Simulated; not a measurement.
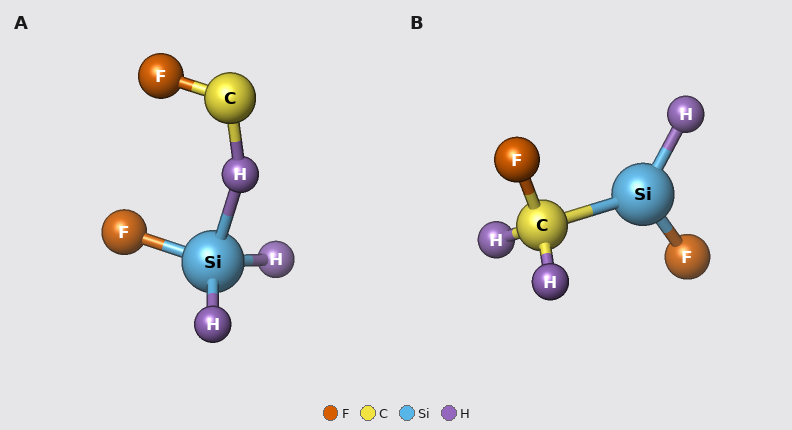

2 stationary structures of one formula. State: charge +1, singlet. Geometries: PBE0-D4/def2-TZVP. Electronic energies: RHF-CCSD(T) (frozen core)/def2-TZVPP, without zero-point energy. No frequency run is at hand to confirm each as a minimum. Each is one conformer, not always the lowest.

**Rank them by energy, lowest first.**

B is lowest (Cs); A lies 318.6 kJ/mol above it (Cs).

Of two timed runs behind this (CCSD(T)/def2-TZVPP; inputs of 7 atoms), the shorter took 24 s of wall time and the longer 25 s, on 2 threads of Intel Xeon 6975P-C. The hosts were shared, and the program was a development build.
